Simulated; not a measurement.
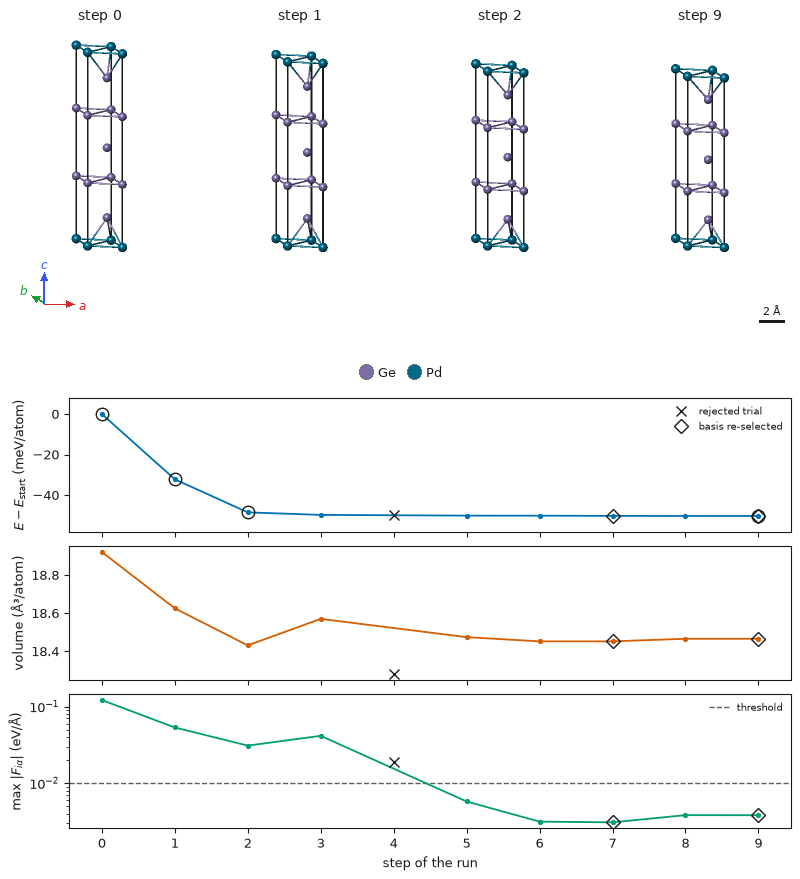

Frames of a relaxation of a crystal of Ge$_{5}$Pd (a generated structure, set up in P-6m2), marked on the history of the run. A ball-and-stick model of the cell of the calculation, seen slightly off an axis.

Computed with an electronic-structure code, DFT PBE, scalar-relativistic, plane waves, PAW. (plane-wave cutoff 420 eV; k-point mesh 18 × 18 × 4; occupations gaussian; smearing width 0.1 eV; no spin polarisation; cell and atoms relaxed; force threshold 0.01 eV/Å; at most 80 steps)

Describe the path.

The energy falls by 50.3 meV per atom in 6 accepted moves (9 points after the start). The largest force component goes from 0.12 to 0.0038 eV/Å. Pressure: 0.04 GPa at the start and −0.01 GPa at the end. The line search rejected the trial step at point 4 of the run, counted from 0. At 2 points the geometry stayed and the basis and grid were re-selected for the new cell (energy shift of 0.1 meV per atom at most each time). The largest moves relative to the cell, 0.086 Å, are those of Ge atoms. Pd stays in place. The volume changes by −2.4 %, with a = b 2.864 → 3.024 Å (+5.6 %), c 15.979 → 13.995 Å (−12.4 %). Among the contacts that change: Ge–Ge 2.864 → 3.024 Å, Pd–Pd 2.864 → 3.024 Å, Ge–Pd 2.777 → 2.685 Å. Bond angles that change, for instance: Pd–Ge–Pd 62.1° → 68.5°. The space group stays P-6m2 (No. 187). Cost: 13 min on 1 thread of Arm Neoverse V1 (shared host), peak memory 0.73 GiB. Energy changes below include the shifts from bases selected anew. From step 0 to 1: Ge atoms move most (0.04 Å), volume −1.6 %, energy −32.2 meV per atom. From step 1 to 2: Ge atoms move most (0.07 Å), volume −1.0 %, energy −16.3 meV per atom. From step 2 to 9: Ge atoms move most (0.02 Å), volume +0.2 %, energy −1.8 meV per atom.

```json
{"step": "0", "E − E(0), meV/atom": "0.00", "largest force component, eV/Å": "0.1216", "pressure, GPa": "0.04", "volume, Å³/atom": "18.921", "note": ""}
{"step": "1", "E − E(0), meV/atom": "-32.18", "largest force component, eV/Å": "0.0534", "pressure, GPa": "0.27", "volume, Å³/atom": "18.625", "note": ""}
{"step": "2", "E − E(0), meV/atom": "-48.49", "largest force component, eV/Å": "0.0309", "pressure, GPa": "0.20", "volume, Å³/atom": "18.431", "note": ""}
{"step": "3", "E − E(0), meV/atom": "-49.73", "largest force component, eV/Å": "0.0415", "pressure, GPa": "-0.25", "volume, Å³/atom": "18.570", "note": ""}
{"step": "4", "E − E(0), meV/atom": "-49.77", "largest force component, eV/Å": "0.0187", "pressure, GPa": "0.65", "volume, Å³/atom": "18.280", "note": "rejected"}
{"step": "5", "E − E(0), meV/atom": "-50.09", "largest force component, eV/Å": "0.0058", "pressure, GPa": "-0.04", "volume, Å³/atom": "18.474", "note": ""}
{"step": "6", "E − E(0), meV/atom": "-50.12", "largest force component, eV/Å": "0.0031", "pressure, GPa": "0.04", "volume, Å³/atom": "18.452", "note": ""}
{"step": "7", "E − E(0), meV/atom": "-50.22", "largest force component, eV/Å": "0.0031", "pressure, GPa": "0.08", "volume, Å³/atom": "18.452", "note": "same geometry, new basis"}
{"step": "8", "E − E(0), meV/atom": "-50.25", "largest force component, eV/Å": "0.0038", "pressure, GPa": "-0.01", "volume, Å³/atom": "18.466", "note": ""}
{"step": "9", "E − E(0), meV/atom": "-50.25", "largest force component, eV/Å": "0.0038", "pressure, GPa": "-0.01", "volume, Å³/atom": "18.466", "note": "same geometry, new basis"}
```
